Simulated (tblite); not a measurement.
C$_{3}$H$_{10}$BN: molecular dynamics (part 1 of 2)

C$_{3}$H$_{10}$BN, SMILES [BH3-][NH2+]CC=C, computed with GFN2-xTB Langevin dynamics, gas phase (tblite 0.8.0).

It belongs to a series of runs on one base structure; here: constitutional isomer.

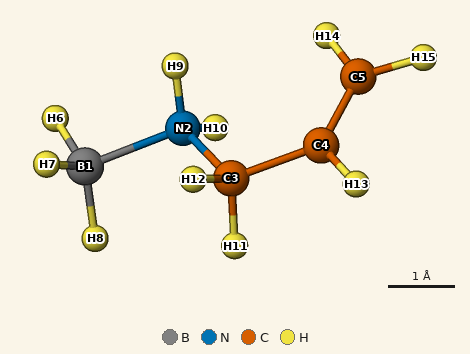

The input geometry (ball-and-stick view, seen at a tilt; atoms are numbered from 1 in the order of the input). Bond lengths as drawn: B–H 1.19 Å, B–N 1.64 Å, C–C 1.32 to 1.50 Å, C–H 1.08 to 1.09 Å, C–N 1.46 Å and H–N 1.02 Å.

### Input
```
{"job": {"kind": "md", "xc": "GFN2-xTB", "basis": "xTB", "temperature": 600, "steps": 2000, "every": 50}, "charge": 0, "multiplicity": 1}
B     -2.236389    -0.088468    -0.124329
N     -0.648011     0.335079    -0.093423
C      0.262461    -0.742669    -0.456281
C      1.713795    -0.370415    -0.454345
C      2.217764     0.810469    -0.146254
H     -2.828256     0.897602     0.191726
H     -2.357841    -0.973634     0.664308
H     -2.467658    -0.426676    -1.243485
H     -0.450576     0.662179     0.847427
H     -0.543879     1.114927    -0.735426
H     -0.023685    -1.102198    -1.449920
H      0.094341    -1.573274     0.236992
H      2.371362    -1.180407    -0.738858
H      1.614212     1.654479     0.146408
H      3.277947     0.990996    -0.172109
```

The first line tells a small driver script what to run in tblite; the rest is the geometry in Å.

Command:
```bash
OMP_NUM_THREADS=1 python <driver script> task.json out
```

### The program's output
```
t/fs     T/K      E/eV
    0.0   478.5   -425.60254
   25.0   462.5   -425.08028
   50.0   450.9   -424.89710
   75.0   579.9   -424.88176
  100.0   406.6   -424.83594
  125.0   463.6   -424.91457
  150.0   439.8   -424.89705
  175.0   376.0   -424.83815
  200.0   496.1   -424.89445
  225.0   497.2   -424.52887
  250.0   644.9   -424.82549
  275.0   641.0   -424.83581
  300.0   661.2   -424.59744
  325.0   466.5   -424.66574
  350.0   499.5   -424.38050
  375.0   449.7   -424.63801
  400.0   447.9   -424.35618
  425.0   648.3   -424.59198
  450.0   545.9   -424.39999
  475.0   706.6   -424.52347
  500.0   881.5   -424.86475
  525.0   641.2   -424.26903
  550.0   581.5   -424.69672
  575.0   573.6   -424.70005
  600.0   452.0   -424.63472
  625.0   532.6   -424.56637
  650.0   672.3   -424.69601
  675.0   705.9   -424.60866
  700.0   598.3   -424.56766
  725.0   678.7   -424.52281
  750.0   586.4   -424.64779
  775.0   663.2   -424.69303
  800.0   493.1   -424.36867
  825.0   422.9   -424.43080
  850.0   491.1   -424.82328
  875.0   429.7   -424.44832
  900.0   706.8   -424.61007
  925.0   537.1   -424.47470
  950.0   640.6   -424.56405
  975.0   404.8   -424.56513
 1000.0   572.5   -424.77963
```

### Trajectory as extended XYZ (Å, eV, eV/Å), 31 of the 41 frames kept, from step=0 to step=40
```
15
Properties=species:S:1:pos:R:3:forces:R:3 step=0 time_fs=0.0 energy=-425.60254 temperature=478.5
B    -2.2364   -0.0885   -0.1243    0.0004  -0.0002   0.0058
N    -0.6480    0.3351   -0.0934    0.0001   0.0035  -0.0013
C     0.2625   -0.7427   -0.4563   -0.0028   0.0044  -0.0015
C     1.7138   -0.3704   -0.4543   -0.0006  -0.0063   0.0040
C     2.2178    0.8105   -0.1463    0.0046   0.0021   0.0019
H    -2.8283    0.8976    0.1917    0.0037   0.0025   0.0029
H    -2.3578   -0.9736    0.6643   -0.0036  -0.0051   0.0038
H    -2.4677   -0.4267   -1.2435    0.0018  -0.0026  -0.0055
H    -0.4506    0.6622    0.8474   -0.0056  -0.0003   0.0007
H    -0.5439    1.1149   -0.7354   -0.0016   0.0006  -0.0021
H    -0.0237   -1.1022   -1.4499    0.0016  -0.0001  -0.0001
H     0.0943   -1.5733    0.2370   -0.0012   0.0046  -0.0035
H     2.3714   -1.1804   -0.7389    0.0058  -0.0041  -0.0029
H     1.6142    1.6545    0.1464   -0.0063   0.0035  -0.0022
H     3.2779    0.9910   -0.1721    0.0037  -0.0024  -0.0001
15
Properties=species:S:1:pos:R:3:forces:R:3 step=1 time_fs=25.0 energy=-425.08028 temperature=462.5
B    -2.2923   -0.1471   -0.1241    0.0085   2.7014  -0.4729
N    -0.6562    0.3810   -0.1502   -0.4090  -0.9829  -0.9268
C     0.2526   -0.7403   -0.4808   -0.0400   0.6969  -1.8564
C     1.7102   -0.3825   -0.4304   -0.8046   0.7677   0.9521
C     2.2227    0.8029   -0.1579    1.0315   0.1041  -0.5072
H    -2.8799    1.0114    0.1377    0.5619  -1.4838  -0.4271
H    -2.2330   -0.7759    0.8234   -0.4748  -1.0836   0.6901
H    -2.5903   -0.5751   -1.2062    0.1945  -0.0115   0.5427
H    -0.5642    0.7198    0.7968    0.3496   0.0443  -0.0481
H    -0.5873    1.1352   -0.8336    0.1270  -0.1980   0.3024
H     0.0658   -1.0787   -1.5661   -0.0733   0.6087   1.2017
H     0.0048   -1.6176    0.0884   -0.0396  -0.1617   0.6177
H     2.3958   -1.1793   -0.4603    0.4613  -1.0030  -0.3272
H     1.7776    1.7609   -0.0670   -0.9149   0.2561   0.1091
H     3.2989    0.9276   -0.1768    0.0220  -0.2548   0.1499
15
Properties=species:S:1:pos:R:3:forces:R:3 step=3 time_fs=75.0 energy=-424.88176 temperature=579.9
B    -2.4715   -0.0472   -0.0512    1.1497  -0.0160   0.4169
N    -0.8384    0.4202   -0.3257   -0.2387  -0.0927   0.0819
C     0.0486   -0.7135   -0.5909    0.5095  -0.5335   1.2086
C     1.4748   -0.3762   -0.2599    0.5393   1.6677  -0.9469
C     2.0642    0.8214   -0.3581   -1.7460   0.7779   0.1651
H    -3.0994    0.8916    0.3210    0.2319   0.1327  -0.0257
H    -2.1956   -0.8092    0.9433   -0.8384   0.2960  -1.4080
H    -2.7449   -0.3365   -1.1827   -0.3186  -0.7027   0.5978
H    -0.6279    0.8817    0.5605    0.2216  -0.3094  -0.1784
H    -0.6425    1.0832   -1.0705   -0.4993   0.1715  -0.0121
H     0.0575   -1.0250   -1.6491   -0.5272   0.1401   0.3525
H    -0.1920   -1.6238    0.0544   -0.2447   1.1666  -0.8078
H     2.0500   -1.2403   -0.1728    1.0639  -1.1327   0.4085
H     1.3990    1.7264   -0.5287    0.9613  -1.0342   0.1704
H     3.0962    1.0968   -0.1830   -0.2643  -0.5310  -0.0228
15
Properties=species:S:1:pos:R:3:forces:R:3 step=4 time_fs=100.0 energy=-424.83594 temperature=406.6
B    -2.4520    0.0646   -0.0480   -0.2369   0.0799   0.5471
N    -0.8883    0.4930   -0.3547   -1.5532   0.6008  -1.1327
C    -0.0899   -0.6333   -0.5607    2.6252  -1.8730   1.5920
C     1.4175   -0.3597   -0.4455   -1.2171  -1.1892   0.7030
C     1.9022    0.8391   -0.2734    1.5804  -0.4866  -0.0824
H    -2.8891    1.0701    0.2726   -0.5721   1.4433   0.9001
H    -2.5385   -0.7190    0.9064    0.2725   0.2100  -1.1206
H    -3.0109   -0.0904   -1.0880    0.3681  -1.0415  -0.0822
H    -0.4718    1.1539    0.2612    0.1885   0.2004   1.3090
H    -0.9889    1.0512   -1.1981   -0.1085  -0.1955  -0.3127
H    -0.2145   -1.0863   -1.5199   -0.6636  -0.5296  -0.4834
H    -0.2592   -1.3952    0.3009   -0.1995   0.9344  -1.4449
H     1.9682   -1.2843   -0.2467    0.1118   0.5645  -0.3125
H     1.4043    1.7276   -0.4570   -1.0515   1.3269  -0.1690
H     2.9427    0.9903   -0.0835    0.4558  -0.0448   0.0893
15
Properties=species:S:1:pos:R:3:forces:R:3 step=5 time_fs=125.0 energy=-424.91457 temperature=463.6
B    -2.5678    0.2383    0.0679   -1.3264   0.9226   0.1916
N    -0.9876    0.5395   -0.3615    0.3351   1.0157   1.7277
C    -0.1586   -0.6486   -0.5488    1.1492   0.1532   0.9891
C     1.3556   -0.3329   -0.5702   -1.2857  -0.1533  -0.2310
C     1.9029    0.8397   -0.2591    0.7174  -1.2062   0.8282
H    -3.1673    1.2607    0.3779    0.8272   0.2970  -0.2881
H    -2.4992   -0.3191    1.1101    0.1801  -0.7262  -0.1486
H    -3.3192   -0.2065   -0.7710    0.9907  -0.4597   0.0708
H    -0.6865    1.0568    0.5290   -0.4257  -1.1388  -1.3134
H    -0.7916    1.2451   -1.0708   -0.4112  -0.3216  -0.3786
H    -0.4098   -1.1832   -1.4634   -0.2600   0.0878   0.0363
H    -0.3326   -1.3188    0.3341   -0.0409   0.3360  -0.7559
H     1.9562   -1.1883   -0.9341   -0.3448   0.8150   0.1324
H     1.4735    1.6503    0.3406    0.0280  -0.3760  -0.8749
H     2.9872    0.7770   -0.2991   -0.1330   0.7545   0.0143
15
Properties=species:S:1:pos:R:3:forces:R:3 step=7 time_fs=175.0 energy=-424.83815 temperature=376.0
B    -2.6740    0.2748    0.1629   -0.4252   1.4338   1.0175
N    -1.0519    0.5149   -0.2388   -2.1135   2.3608   0.9842
C    -0.2487   -0.5944   -0.4826    0.2016  -1.2782  -1.2350
C     1.1277   -0.2449   -0.9312    0.9863  -0.4622   1.7789
C     1.8714    0.5992   -0.2111    0.1403  -0.2516  -2.6172
H    -3.2601    1.2920   -0.2382    0.4848  -0.5831   0.1755
H    -2.7683    0.2819    1.4433    0.2664  -0.3838  -1.4096
H    -3.0335   -0.6583   -0.4125   -0.2078  -0.7177  -0.0857
H    -0.8614    0.9910    0.6469    0.3537   0.1959  -0.7569
H    -1.1020    1.1264   -1.0618    0.2022  -0.0178   0.6900
H    -0.7220   -1.1184   -1.3054   -0.2191  -0.5301  -0.3115
H    -0.3028   -1.2427    0.3706    0.3234  -0.5021   0.5738
H     1.5658   -0.9722   -1.5725    0.3042  -0.0005  -0.7310
H     1.3552    1.2057    0.4531   -0.2804   1.0139   1.3019
H     2.8134    0.9467   -0.6263   -0.0169  -0.2775   0.6250
15
Properties=species:S:1:pos:R:3:forces:R:3 step=8 time_fs=200.0 energy=-424.89445 temperature=496.1
B    -2.7733    0.2636    0.1132    1.7593  -1.8542   1.4454
N    -1.1520    0.5318   -0.2816    0.0587  -2.0030  -0.9032
C    -0.3222   -0.6742   -0.6640    0.3644   1.2381   2.6360
C     1.1700   -0.3058   -0.8746   -2.5300  -1.9785  -1.6123
C     1.8488    0.6055   -0.2562    0.9339  -0.1893   0.8938
H    -3.3330    1.1723   -0.1901   -1.0118   1.8587  -0.4211
H    -2.7028    0.0546    1.3376   -0.3125   0.0228  -0.8696
H    -3.0108   -0.6737   -0.5516   -0.3725  -0.4429   0.0020
H    -0.7159    0.9624    0.5009    0.2335   0.7610   0.2541
H    -1.2763    1.0604   -1.1121    0.2551   1.0297  -0.3612
H    -0.7052   -1.1319   -1.5443   -0.4415  -0.3075  -0.4252
H    -0.4732   -1.3331    0.2520    0.4469   0.2561  -1.2154
H     1.5105   -0.8773   -1.7317    0.5081   0.2225   0.0920
H     1.3770    0.9695    0.6367    0.5329   0.8169   0.1386
H     2.9090    0.6807   -0.4836   -0.4245   0.5697   0.3458
15
Properties=species:S:1:pos:R:3:forces:R:3 step=9 time_fs=225.0 energy=-424.52887 temperature=497.2
B    -2.7777    0.1949   -0.0384    0.4452   1.2867  -1.6277
N    -1.1979    0.4857   -0.4257    2.0666  -1.9685  -1.3260
C    -0.3183   -0.7562   -0.8293    0.2707   1.6984   2.9175
C     1.1770   -0.3465   -0.8502   -2.6785  -1.6996  -1.4056
C     1.8403    0.6376   -0.3275    1.1798   0.0518   0.8458
H    -3.0712    1.3378   -0.1685   -0.8448   0.2582   0.2582
H    -2.6096   -0.1161    1.0230   -0.4237  -0.8807   1.8639
H    -3.3518   -0.5061   -0.8026    0.2997  -0.1684   0.0410
H    -0.8293    0.9279    0.4516   -0.2319  -0.4283  -1.4836
H    -1.0669    1.0416   -1.2936   -0.3481   0.1911   1.1640
H    -0.6539   -1.1251   -1.7899   -0.1036  -0.0782   0.1802
H    -0.4202   -1.5372    0.0274   -0.0729   1.0573  -1.5496
H     1.6837   -0.9835   -1.5414    0.4591  -0.6156  -0.0858
H     1.3894    1.3781    0.3283    0.6207  -0.1331  -0.1845
H     2.9196    0.4250   -0.4571   -0.6383   1.4289   0.3922
15
Properties=species:S:1:pos:R:3:forces:R:3 step=11 time_fs=275.0 energy=-424.83581 temperature=641.0
B    -2.7898   -0.0628   -0.4750   -0.5167   0.9164   0.2048
N    -1.1821    0.4789   -0.6883   -0.5743  -0.3296   0.1637
C    -0.3825   -0.7262   -0.7369    1.1954   0.2902  -1.0485
C     1.0982   -0.4541   -0.6811    1.6284  -1.9033   0.4312
C     1.6943    0.7299   -0.5762   -3.8053  -0.3921   0.0137
H    -3.4589    0.8401    0.1051    0.9471  -0.8658  -0.2594
H    -2.6477   -1.1034    0.1259   -0.4235   0.5536  -0.0777
H    -3.2571   -0.1820   -1.5656    0.2584  -0.2065  -0.0074
H    -0.8684    0.9296    0.1856   -0.5522   0.3251  -0.7904
H    -1.0447    1.0351   -1.5556   -0.2563  -0.2554   1.0325
H    -0.6290   -1.3579   -1.6045   -0.0333   0.3257   0.1039
H    -0.5818   -1.3089    0.1335   -0.3443  -0.5157   0.6891
H     1.6499   -1.4556   -0.5807   -0.4273   1.5589  -0.3389
H     0.8729    1.4863   -0.5732    1.5306   0.3294  -0.1148
H     2.6568    0.9864   -0.3068    1.3733   0.1690  -0.0017
15
Properties=species:S:1:pos:R:3:forces:R:3 step=12 time_fs=300.0 energy=-424.59744 temperature=661.2
B    -2.7543   -0.1428   -0.6319   -0.5781  -1.2165   0.2062
N    -1.1960    0.4685   -0.7027   -1.2763  -0.7100   1.0640
C    -0.3052   -0.6537   -0.7305    0.5428  -0.5870  -2.1392
C     1.1298   -0.4083   -0.5070    0.9802  -2.0721   0.0718
C     1.7402    0.7114   -0.7287    2.8004   2.7011   1.3054
H    -3.4321    0.7589   -0.3032   -0.1342   0.0953   0.6974
H    -2.8487   -1.2672   -0.0234    0.3020   1.5871  -0.0401
H    -3.0900   -0.4108   -1.7251    0.2548  -0.0527  -0.7609
H    -1.0146    1.0058    0.1284   -0.1202   0.4352   0.1050
H    -1.4523    1.0117   -1.5063    0.9057   0.1678  -0.2809
H    -0.3320   -1.0603   -1.7656   -0.1803  -0.0291   0.1602
H    -0.6715   -1.4622   -0.1456   -0.4216  -0.4495   0.9179
H     1.8410   -1.3018   -0.3625   -1.5874   0.9839  -0.2804
H     1.3277    1.7510   -0.6744    0.1872  -1.2568  -0.6108
H     2.8781    0.6849   -0.5820   -1.6750   0.4034  -0.4155
15
Properties=species:S:1:pos:R:3:forces:R:3 step=13 time_fs=325.0 energy=-424.66574 temperature=466.5
B    -2.9107   -0.0913   -0.6897    1.0797  -1.8950  -0.1146
N    -1.1475    0.4636   -0.7192   -0.8539  -0.2814   0.1293
C    -0.2467   -0.6828   -0.7559    0.4586  -1.3340   0.2787
C     1.2624   -0.4406   -0.4461   -2.4667   1.5435  -0.9148
C     1.8233    0.7142   -0.7231    3.2127  -1.1636   0.9655
H    -3.5236    0.8466   -0.4755   -0.3411   0.7876   0.3626
H    -2.9360   -1.0352    0.1168    0.1718   1.1173  -0.0529
H    -3.1649   -0.6317   -1.7160    0.2835   0.4371  -0.3796
H    -1.1889    0.8711    0.2162    0.2920   0.2114  -0.5323
H    -0.9990    1.1501   -1.4883   -0.1148  -0.7060   0.9948
H    -0.4295   -1.1798   -1.7215    0.5812   0.3378  -0.1493
H    -0.6293   -1.4825   -0.0737    0.2194   0.8331   0.0554
H     1.8743   -1.0224    0.1483    0.2156  -1.8417   0.9373
H     1.5017    1.4456   -1.3395   -1.3816   2.0578  -1.5063
H     2.9231    0.8456   -0.4811   -1.3563  -0.1039  -0.0739
15
Properties=species:S:1:pos:R:3:forces:R:3 step=15 time_fs=375.0 energy=-424.63801 temperature=449.7
B    -2.8244    0.0895   -0.6531    0.3957   0.6084  -1.4467
N    -1.1044    0.3594   -0.3186    0.1033   1.3004   1.1420
C    -0.1466   -0.6723   -0.6033   -1.4868  -2.4952  -0.0574
C     1.2517   -0.3533   -0.3624    0.5910  -1.7898   1.3755
C     1.9451    0.6115   -0.8564    0.9662   2.4030  -0.7497
H    -3.0482    1.2663   -0.9423   -0.2989  -0.9436  -0.1107
H    -3.3449   -0.2646    0.2997   -0.1217  -0.0324   1.3252
H    -3.0821   -0.8160   -1.4721    0.8369   1.1070   0.1643
H    -1.1777    0.4496    0.7228    0.0807   0.2420  -1.1492
H    -0.6612    1.2419   -0.6835   -1.1744  -0.7457   0.3173
H    -0.3760   -1.0624   -1.5965    0.3031   0.2384  -0.4795
H    -0.4211   -1.5205    0.0445    0.0509  -0.0689  -0.0056
H     1.8289   -0.9992    0.3054   -0.6376  -0.0182   0.2300
H     1.5185    1.2456   -1.6440    0.5469   0.0739   0.5307
H     2.8835    0.8378   -0.3402   -0.1552   0.1205  -1.0863
15
Properties=species:S:1:pos:R:3:forces:R:3 step=16 time_fs=400.0 energy=-424.35618 temperature=447.9
B    -2.8582    0.0929   -0.6605    1.8036  -0.0316  -1.0554
N    -1.1285    0.3764   -0.1308   -0.2008   0.3340  -1.7901
C    -0.1787   -0.6317   -0.5758    0.7489  -0.1822  -0.9523
C     1.3022   -0.3536   -0.1872   -2.7407  -3.9202   3.7922
C     2.0083    0.5612   -0.6868    3.6242   2.2912  -1.5344
H    -3.2080    1.1335   -1.1768    0.2549  -0.6581   0.2928
H    -3.4675   -0.3254    0.2143   -0.3349   0.0531   0.8890
H    -2.4473   -0.8046   -1.3550   -1.0290   0.3365  -0.4687
H    -1.0386    0.4343    0.8205   -0.3291  -0.1671   3.2642
H    -0.8225    1.2967   -0.4096   -0.1046   0.3612  -0.7254
H    -0.0869   -0.5835   -1.6587   -0.4444   0.1556  -0.4798
H    -0.6828   -1.6140   -0.4190    1.0716   0.4813   0.6538
H     1.7483   -0.8654    0.6892   -0.6206  -0.3580  -0.5952
H     1.5698    1.1214   -1.4409   -0.2726   1.2766  -1.5009
H     3.1141    0.6910   -0.5411   -1.4264   0.0276   0.2102
15
Properties=species:S:1:pos:R:3:forces:R:3 step=17 time_fs=425.0 energy=-424.59198 temperature=648.3
B    -2.6934    0.0817   -0.5932   -0.8257   0.7427  -0.0419
N    -1.2448    0.3775    0.0140    0.7629   1.9963   1.9887
C    -0.2336   -0.5324   -0.5431   -0.2789  -0.1496   1.0243
C     1.1700   -0.3165   -0.0174    0.8219   0.4101   0.7832
C     2.0151    0.5433   -0.6058   -4.9862  -1.0970  -1.8349
H    -3.1472    1.1353   -1.0589    0.3934  -0.6658   0.1047
H    -3.2514   -0.1894    0.3950   -0.9274  -0.4495   0.2886
H    -2.5930   -0.7971   -1.3711   -0.1848  -0.0645  -0.2221
H    -1.2798    0.3932    1.1156    0.2831  -0.5586  -2.5000
H    -1.1379    1.3777   -0.1835    0.5076  -0.3595  -0.2516
H    -0.1344   -0.4261   -1.6185   -0.5405   0.1648  -0.1649
H    -0.8369   -1.4377   -0.3070    1.5755  -0.3522  -0.2430
H     1.5247   -0.7461    0.9348   -0.5805  -0.1636  -0.5432
H     1.5785    1.0109   -1.5194    0.8700  -0.1334   0.6038
H     2.9633    0.7193   -0.3630    3.1096   0.6799   1.0082
15
Properties=species:S:1:pos:R:3:forces:R:3 step=19 time_fs=475.0 energy=-424.52347 temperature=706.6
B    -2.9987    0.3140   -0.3361   -0.3064  -0.1880  -1.0972
N    -1.3481    0.4736    0.0236   -0.1577   0.6872   1.0276
C    -0.2446   -0.4091   -0.5967   -0.9015   2.7871   1.2396
C     1.0689   -0.0133    0.0161   -1.9256  -0.8072   0.5346
C     1.9994    0.6487   -0.5815    3.3616   0.9177   1.5479
H    -3.6098    1.4322   -0.2663    1.0665  -1.0847  -0.0781
H    -3.4954   -0.4770    0.4558    0.4698   0.3327  -0.5023
H    -2.8523   -0.1214   -1.4976   -0.7699   0.3210   0.7966
H    -1.5624    0.5057    1.0662    1.3608  -0.3521  -1.6613
H    -1.1092    1.3970   -0.3062   -0.2277   0.4337   0.2897
H    -0.2935   -0.1705   -1.6571   -0.0625  -0.5406   0.0387
H    -0.5721   -1.3190   -0.2452   -0.2639  -2.5025  -0.1150
H     1.1214   -0.2314    1.0548    0.0375   0.0014   0.7900
H     2.0381    0.7233   -1.6126    0.0241   0.6191  -1.5803
H     2.9436    0.9915    0.0110   -1.7051  -0.6248  -1.2305
15
Properties=species:S:1:pos:R:3:forces:R:3 step=20 time_fs=500.0 energy=-424.86475 temperature=881.5
B    -3.0794    0.5034   -0.3752   -0.8679  -0.0081   0.2265
N    -1.4382    0.6431   -0.1762    1.2473   2.1142   0.4683
C    -0.4031   -0.3281   -0.5240    0.0789  -0.2733   1.0106
C     0.9893    0.0665    0.0669   -1.8611  -0.8009  -1.3098
C     2.0168    0.5223   -0.5960   -1.3762   0.7883  -3.1574
H    -3.4844    1.4388    0.2979    0.1900  -0.1794  -0.4014
H    -3.5220   -0.5233    0.1639    0.7783   0.4973  -0.5329
H    -3.4221    0.6084   -1.5482    0.5496  -0.1356   0.6950
H    -1.3089    0.7084    0.8279   -0.6551   0.1495   0.4034
H    -1.0720    1.5872   -0.4805   -0.9902  -0.9273  -0.1158
H    -0.4916   -0.4900   -1.5809    0.6316  -0.1461  -0.5562
H    -0.7985   -1.1939    0.0208    0.6041  -0.5402  -0.3730
H     1.0861   -0.1525    1.0879   -0.0093  -0.2131   1.2275
H     1.9058    0.7996   -1.7046    0.2227  -0.6089   1.6043
H     2.9220    0.7948   -0.1840    1.4573   0.2836   0.8110
```

The tblite run behind this (15 atoms in its input) needed 13 s of wall time on one thread of Arm Neoverse N1, with a peak memory of 0.18 GiB. The host was shared, so the time is rough.
